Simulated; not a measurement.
**CH₆B₂Si: geometry relaxation (part 1 of 2)**

CH₆B₂Si, SMILES B=C[SiH2]B, computed with RKS B3LYP-D4/def2-SVP.

It belongs to a series of runs on one base structure; here: end point A relaxed. Figures and captions count atoms from 1; the log counts them from 0 in places.

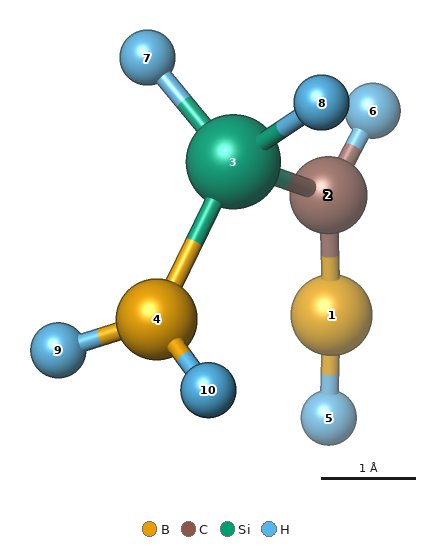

**Figure 1.** The starting structure (ball-and-stick view, seen at a tilt; atoms are numbered from 1 in the order of the input). Bond lengths as drawn: B–C 1.37 Å, B–H 1.15 to 1.17 Å, B–Si 1.95 Å, C–H 1.08 Å, C–Si 1.91 Å and H–Si 1.48 Å.

## Input
```yaml
crystal:
  periodic: [false, false, false]
  atoms:
    - { symbol: B, position_ang: [-1.2091, 1.50917, -0.07115] }
    - { symbol: C, position_ang: [0.11478, 1.36195, -0.4106] }
    - { symbol: Si, position_ang: [0.9549, -0.34095, -0.18568] }
    - { symbol: B, position_ang: [-0.38915, -1.5443, 0.54633] }
    - { symbol: H, position_ang: [-2.31561, 1.53961, 0.23692] }
    - { symbol: H, position_ang: [0.81766, 2.07345, -0.80768] }
    - { symbol: H, position_ang: [2.1586, -0.0941, 0.64356] }
    - { symbol: H, position_ang: [1.52842, -0.69223, -1.50729] }
    - { symbol: H, position_ang: [-0.55131, -1.65679, 1.69972] }
    - { symbol: H, position_ang: [-1.10918, -2.15581, -0.14412] }
basis:
  gaussian: { orbitals: def2-SVP }
hamiltonian:
  xc: b3lyp
  dispersion: d4
relax:
  f_tol: 0.015
  max_steps: 40
output:
  orbitals: {}
```

Run on 1 thread of AMD EPYC (Zen 3), 189 GiB of memory available, shared host.

Run as:
```bash
dft run input.yaml --threads 1 --pin off --max-ram 2048MiB --backend cpu --events-out ev --progress --plain --runs-dir out
```

## Output
```
The last accepted step is kept in [file] (removed where the run ends without a failure and the disk answers)
Engine: dft, x86_64-unknown-linux-gnu
Functional definition: B3LYP
  parameter a0 = 0.2
  parameter ax = 0.72
  parameter ac = 0.81
  exchange = (1 - a0 - ax)*slater_x + ax*b88_x + a0*exact_x
  correlation = (1 - ac)*vwn_rpa_c + ac*lyp_c
992 factors; integrals over basis functions are off by at most 3.4e-4 eV
mean field evaluation 1: about -10351.5556 eV, gradient 5.1e1 eV
mean field evaluation 2: about -10339.4531 eV, gradient 7.6e1 eV
mean field evaluation 4: about -10358.3564 eV, gradient 4.6e0 eV
mean field evaluation 8: about -10358.4407 eV, gradient 4.8e-2 eV
mean field -10358.44070308 eV, -380.6656746350 hartree, gradient 1.2e-5 eV, S^2 0.000000; 0 other end points of the search recorded, 0 dependent functions left out
the calculation of the forces begins
reference -10358.44097800 eV, -380.6656847379 hartree; 18, 18 occupied and 72, 72 virtual orbitals, 992 factors
relax step   1: F+E_penalty+E_count = -10358.77296766 eV  Δ(F+E_penalty+E_count) = +0.000e0 eV  max|allowed force component| = 1.210e0 eV/Å  Δτ_max = 0.0000 Å  (26 SCF iters, accepted)
these checks for a lower state are left out or cut short: starts, cluster_reference, orbital_swaps, neighbouring_geometries, increment
992 factors; integrals over basis functions are off by at most 4.0e-4 eV
mean field evaluation 16: about -10358.4982 eV, gradient 3.4e0 eV
mean field -10358.54902415 eV, -380.6696553608 hartree, gradient 1.6e-5 eV, S^2 0.000000; 0 other end points of the search recorded, 0 dependent functions left out
[... from here on the field's lines of each further geometry are left out, up to the last ...]
relax step   2: F+E_penalty+E_count = -10358.87978020 eV  Δ(F+E_penalty+E_count) = -1.068e-1 eV  max|allowed force component| = 4.378e-1 eV/Å  Δτ_max = 0.0641 Å  (29 SCF iters, accepted)
relax step   3: F+E_penalty+E_count = -10358.90683436 eV  Δ(F+E_penalty+E_count) = -2.705e-2 eV  max|allowed force component| = 2.806e-1 eV/Å  Δτ_max = 0.0592 Å  (30 SCF iters, accepted)
relax step   4: F+E_penalty+E_count = -10358.91366143 eV  Δ(F+E_penalty+E_count) = -6.827e-3 eV  max|allowed force component| = 1.936e-1 eV/Å  Δτ_max = 0.0198 Å  (30 SCF iters, accepted)
relax step   5: F+E_penalty+E_count = -10358.91757604 eV  Δ(F+E_penalty+E_count) = -3.915e-3 eV  max|allowed force component| = 6.647e-2 eV/Å  Δτ_max = 0.0317 Å  (30 SCF iters, accepted)
relax step   6: F+E_penalty+E_count = -10358.91762862 eV  Δ(F+E_penalty+E_count) = -5.258e-5 eV  max|allowed force component| = 6.757e-2 eV/Å  Δτ_max = 0.0230 Å  (24 SCF iters, accepted)
relax step   7: F+E_penalty+E_count = -10358.91808468 eV  Δ(F+E_penalty+E_count) = -4.561e-4 eV  max|allowed force component| = 1.323e-1 eV/Å  Δτ_max = 0.0253 Å  (30 SCF iters, accepted)
relax step   8: F+E_penalty+E_count = -10358.91888684 eV  Δ(F+E_penalty+E_count) = -8.022e-4 eV  max|allowed force component| = 9.814e-2 eV/Å  Δτ_max = 0.0101 Å  (25 SCF iters, accepted)
relax step   9: F+E_penalty+E_count = -10358.92154667 eV  Δ(F+E_penalty+E_count) = -2.660e-3 eV  max|allowed force component| = 7.048e-2 eV/Å  Δτ_max = 0.0977 Å  (28 SCF iters, accepted)
relax step  10: F+E_penalty+E_count = -10358.92369344 eV  Δ(F+E_penalty+E_count) = -2.147e-3 eV  max|allowed force component| = 9.218e-2 eV/Å  Δτ_max = 0.0702 Å  (28 SCF iters, accepted)
relax step  11: F+E_penalty+E_count = -10358.92590357 eV  Δ(F+E_penalty+E_count) = -2.210e-3 eV  max|allowed force component| = 2.317e-1 eV/Å  Δτ_max = 0.0883 Å  (28 SCF iters, accepted)
relax step  12: F+E_penalty+E_count = -10358.92833544 eV  Δ(F+E_penalty+E_count) = -2.432e-3 eV  max|allowed force component| = 3.413e-1 eV/Å  Δτ_max = 0.1121 Å  (29 SCF iters, accepted)
relax step  13: F+E_penalty+E_count = -10358.93222097 eV  Δ(F+E_penalty+E_count) = -3.886e-3 eV  max|allowed force component| = 3.773e-1 eV/Å  Δτ_max = 0.0945 Å  (29 SCF iters, accepted)
relax step  14: F+E_penalty+E_count = -10358.95084439 eV  Δ(F+E_penalty+E_count) = -1.862e-2 eV  max|allowed force component| = 1.034e-1 eV/Å  Δτ_max = 0.2000 Å  (29 SCF iters, accepted)
relax step  15: F+E_penalty+E_count = -10358.95973894 eV  Δ(F+E_penalty+E_count) = -8.895e-3 eV  max|allowed force component| = 1.147e-1 eV/Å  Δτ_max = 0.1849 Å  (28 SCF iters, accepted)
relax step  16: F+E_penalty+E_count = -10358.97478751 eV  Δ(F+E_penalty+E_count) = -1.505e-2 eV  max|allowed force component| = 9.221e-2 eV/Å  Δτ_max = 0.2000 Å  (28 SCF iters, accepted)
relax step  17: F+E_penalty+E_count = -10358.97612231 eV  Δ(F+E_penalty+E_count) = -1.335e-3 eV  max|allowed force component| = 1.526e-1 eV/Å  Δτ_max = 0.2000 Å  (29 SCF iters, accepted)
relax step  18: F+E_penalty+E_count = -10358.97780717 eV  Δ(F+E_penalty+E_count) = -1.685e-3 eV  max|allowed force component| = 2.615e-1 eV/Å  Δτ_max = 0.0585 Å  (30 SCF iters, accepted)
relax step  19: F+E_penalty+E_count = -10358.98612876 eV  Δ(F+E_penalty+E_count) = -8.322e-3 eV  max|allowed force component| = 3.942e-2 eV/Å  Δτ_max = 0.1121 Å  (28 SCF iters, accepted)
relax step  20: F+E_penalty+E_count = -10358.98715038 eV  Δ(F+E_penalty+E_count) = -1.022e-3 eV  max|allowed force component| = 2.793e-2 eV/Å  Δτ_max = 0.0641 Å  (28 SCF iters, accepted)
relax step  21: F+E_penalty+E_count = -10358.98749758 eV  Δ(F+E_penalty+E_count) = -3.472e-4 eV  max|allowed force component| = 8.730e-2 eV/Å  Δτ_max = 0.0946 Å  (28 SCF iters, accepted)
relax step  22: F+E_penalty+E_count = -10358.98785120 eV  Δ(F+E_penalty+E_count) = -3.536e-4 eV  max|allowed force component| = 5.099e-2 eV/Å  Δτ_max = 0.0133 Å  (23 SCF iters, accepted)
relax step  23: F+E_penalty+E_count = -10358.98804737 eV  Δ(F+E_penalty+E_count) = -1.962e-4 eV  max|allowed force component| = 4.389e-2 eV/Å  Δτ_max = 0.0122 Å  (23 SCF iters, accepted)
relax step  24: F+E_penalty+E_count = -10358.98823306 eV  Δ(F+E_penalty+E_count) = -1.857e-4 eV  max|allowed force component| = 3.342e-2 eV/Å  Δτ_max = 0.0451 Å  (28 SCF iters, accepted)
relax step  25: F+E_penalty+E_count = -10358.98814880 eV  Δ(F+E_penalty+E_count) = +8.426e-5 eV  max|allowed force component| = 6.903e-2 eV/Å  Δτ_max = 0.0462 Å  (28 SCF iters, rejected (line search))
relax step  26: F+E_penalty+E_count = -10358.98836671 eV  Δ(F+E_penalty+E_count) = -1.337e-4 eV  max|allowed force component| = 2.068e-2 eV/Å  Δτ_max = 0.0222 Å  (24 SCF iters, accepted)
relax step  27: F+E_penalty+E_count = -10358.98839409 eV  Δ(F+E_penalty+E_count) = -2.738e-5 eV  max|allowed force component| = 2.304e-2 eV/Å  Δτ_max = 0.0125 Å  (23 SCF iters, accepted)
relax step  28: F+E_penalty+E_count = -10358.98842494 eV  Δ(F+E_penalty+E_count) = -3.085e-5 eV  max|allowed force component| = 1.771e-2 eV/Å  Δτ_max = 0.0126 Å  (24 SCF iters, accepted)
the calculation of the forces begins
reference -10358.65856457 eV, -380.6736808971 hartree; 18, 18 occupied and 72, 72 virtual orbitals, 992 factors
relax step  29: F+E_penalty+E_count = -10358.98845457 eV  Δ(F+E_penalty+E_count) = -2.963e-5 eV  max|allowed force component| = 8.860e-3 eV/Å  Δτ_max = 0.0130 Å  (24 SCF iters, accepted)
```

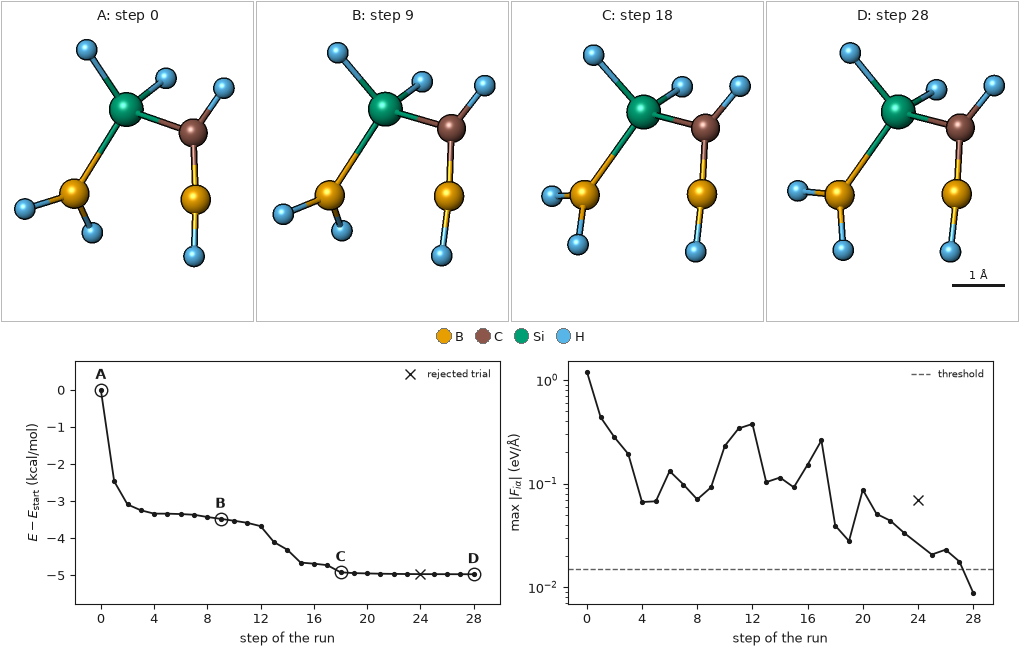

**Figure 2.** Frames of the relaxation (ball-and-stick view, seen at a tilt) above the curves, on which the letters mark them (the first geometry is step 0 here and step 1 in the log).

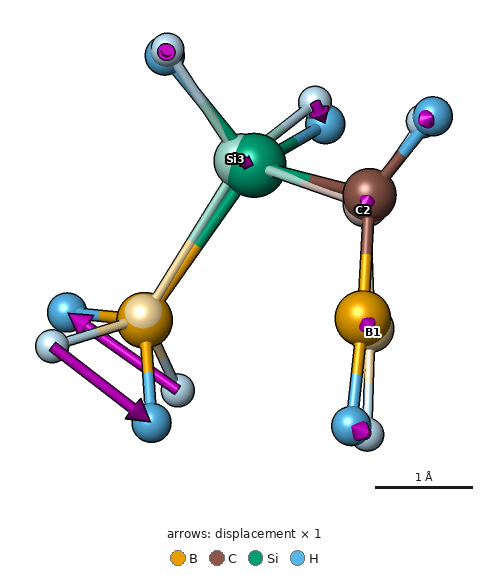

**Figure 3.** Start (faint) and end (solid) with the displacements as pink arrows, at true length (ball-and-stick view, seen at a tilt). The two geometries are laid on each other by the best rigid fit. The energy falls by 4.97 kcal/mol in 28 geometry steps. Largest force component: 1.2 eV/Å at the start, 0.0089 eV/Å at the end. The line search rejected the trial step at point 24 (counted from 0) and went back. H9 moves most after the best rigid fit: 1.41 Å. Largest moves by element: H 1.41 Å, B 0.18 Å, Si 0.14 Å, C 0.14 Å. Distances before and after: Si3–B4 1.947 → 2.020 Å, C2–Si3 1.912 → 1.872 Å, B4–H10 1.170 → 1.209 Å, B1–H5 1.149 → 1.184 Å. Among the angles that change: B4–Si3–H7 116.9° → 108.0°, Si3–C2–H6 110.2° → 118.7°, C2–Si3–B4 106.9° → 113.8°. (Atoms are counted from 1 in the order of the input.)

```
992 factors; integrals over basis functions are off by at most 5.0e-4 eV
mean field -10358.65828899 eV, -380.6736707697 hartree, gradient 1.6e-5 eV, S^2 0.000000; 1 other end points of the search recorded, 0 dependent functions left out
the calculation of the forces begins
reference -10358.65856457 eV, -380.6736808971 hartree; 18, 18 occupied and 72, 72 virtual orbitals, 992 factors
Total energy: -10358.98873015 eV, -380.6858142584 hartree
Atom 0 at    -1.203973     1.477985    -0.337208 Å, force     0.005499    -0.002134    -0.002332 eV/Å
Atom 1 at     0.156174     1.432648    -0.552713 Å, force    -0.008860     0.001477    -0.000203 eV/Å
Atom 2 at     0.933474    -0.205223    -0.085181 Å, force     0.002929     0.000649     0.004346 eV/Å
Atom 3 at    -0.383128    -1.554687     0.639135 Å, force    -0.000724    -0.005645    -0.001540 eV/Å
Atom 4 at    -2.368323     1.438026    -0.124907 Å, force    -0.000542     0.002643     0.000749 eV/Å
Atom 5 at     0.797882     2.223055    -0.952236 Å, force     0.001068    -0.002207     0.001087 eV/Å
Atom 6 at     2.006503    -0.005372     0.946254 Å, force    -0.001311    -0.000285    -0.001697 eV/Å
Atom 7 at     1.621261    -0.821753    -1.269289 Å, force    -0.000786    -0.000198     0.000315 eV/Å
Atom 8 at     0.007026    -2.645087     0.980800 Å, force    -0.005188     0.008643    -0.001735 eV/Å
Atom 9 at    -1.566886    -1.339591     0.755356 Å, force     0.007915    -0.002943     0.001008 eV/Å
Dipole moment:    -0.185846     0.066327     0.007434 e Å
```

## Trajectory as extended XYZ (Å, eV, eV/Å), 21 of the 29 frames kept, from step=1 to step=29
```
10
Properties=species:S:1:pos:R:3:forces:R:3 step=1 energy=-10358.77297
B    -1.2091    1.5092   -0.0712    1.1075  -0.0253  -0.3121
C     0.1148    1.3619   -0.4106   -0.3604  -0.6501   0.2769
Si    0.9549   -0.3409   -0.1857    0.4356   1.2097  -0.4654
B    -0.3891   -1.5443    0.5463    0.1192  -0.2885   0.0446
H    -2.3156    1.5396    0.2369   -0.9915   0.0084   0.2821
H     0.8177    2.0734   -0.8077    0.3338   0.5295  -0.2373
H     2.1586   -0.0941    0.6436    0.1431  -0.0802   0.3531
H     1.5284   -0.6922   -1.5073   -0.0527  -0.2587  -0.2813
H    -0.5513   -1.6568    1.6997   -0.1368  -0.0173   0.9285
H    -1.1092   -2.1558   -0.1441   -0.5978  -0.4276  -0.5892
10
Properties=species:S:1:pos:R:3:forces:R:3 step=2 energy=-10358.87978
B    -1.1979    1.4976   -0.0735    0.2176  -0.0043  -0.0625
C     0.1253    1.3821   -0.4221    0.1730  -0.3609   0.0642
Si    0.9809   -0.3076   -0.2031    0.1616   0.3892  -0.1702
B    -0.3540   -1.5771    0.5452   -0.4378   0.2038   0.0781
H    -2.3285    1.5018    0.2495   -0.2328  -0.0128   0.0673
H     0.8137    2.1305   -0.8148    0.0054   0.1766  -0.0539
H     2.1601   -0.1164    0.6998    0.0281  -0.0079  -0.0316
H     1.5014   -0.7410   -1.5390    0.0407   0.0000   0.0181
H    -0.5637   -1.6296    1.7239    0.0772  -0.1450   0.2252
H    -1.1373   -2.1404   -0.1659   -0.0331  -0.2388  -0.1345
10
Properties=species:S:1:pos:R:3:forces:R:3 step=4 energy=-10358.91366
B    -1.1768    1.4966   -0.0805   -0.0672   0.0148   0.0143
C     0.1474    1.4033   -0.4339    0.1936  -0.0375  -0.0282
Si    0.9758   -0.2840   -0.2080   -0.1089   0.0741   0.0029
B    -0.3999   -1.5577    0.5545   -0.0349  -0.0364   0.0233
H    -2.3169    1.4796    0.2498    0.0495  -0.0221  -0.0114
H     0.8142    2.1789   -0.8258   -0.0720   0.0086   0.0115
H     2.1617   -0.1212    0.6938   -0.0199  -0.0141  -0.0020
H     1.5034   -0.7436   -1.5336   -0.0114  -0.0140   0.0203
H    -0.5630   -1.6688    1.7483    0.0222  -0.0016  -0.0668
H    -1.1457   -2.1830   -0.1646    0.0492   0.0282   0.0360
10
Properties=species:S:1:pos:R:3:forces:R:3 step=5 energy=-10358.91758
B    -1.1631    1.5026   -0.0837   -0.0108  -0.0047   0.0091
C     0.1639    1.4224   -0.4331    0.0111   0.0520  -0.0665
Si    0.9588   -0.2717   -0.2059   -0.0139  -0.0122   0.0374
B    -0.4027   -1.5637    0.5565   -0.0202   0.0659  -0.0152
H    -2.3015    1.4688    0.2457    0.0110  -0.0167   0.0047
H     0.8103    2.2055   -0.8426   -0.0075  -0.0278   0.0279
H     2.1412   -0.1304    0.7020    0.0168  -0.0100   0.0085
H     1.4838   -0.7520   -1.5236    0.0013  -0.0006  -0.0162
H    -0.5537   -1.6858    1.7472    0.0093  -0.0218   0.0129
H    -1.1372   -2.1958   -0.1625    0.0029  -0.0241  -0.0026
10
Properties=species:S:1:pos:R:3:forces:R:3 step=7 energy=-10358.91808
B    -1.1588    1.5033   -0.0927    0.0260  -0.0389   0.0069
C     0.1652    1.4268   -0.4566   -0.0157   0.1323   0.0330
Si    0.9526   -0.2650   -0.2033   -0.0128  -0.0413  -0.0198
B    -0.4089   -1.5588    0.5581    0.0129   0.0284  -0.0098
H    -2.2919    1.4562    0.2518   -0.0045  -0.0075  -0.0100
H     0.8152    2.2221   -0.8362   -0.0058  -0.0616  -0.0083
H     2.1334   -0.1309    0.7084    0.0036   0.0153   0.0051
H     1.4772   -0.7587   -1.5167    0.0135  -0.0135  -0.0075
H    -0.5422   -1.7029    1.7481   -0.0030  -0.0076   0.0179
H    -1.1421   -2.1921   -0.1609   -0.0142  -0.0055  -0.0075
```

The B3LYP-D4/def2-SVP relaxation behind this (10 atoms in its input) took 3.2 min (wall time) on one thread of AMD EPYC (Zen 3). The machine was shared, so the time is rough. The program was a development build.
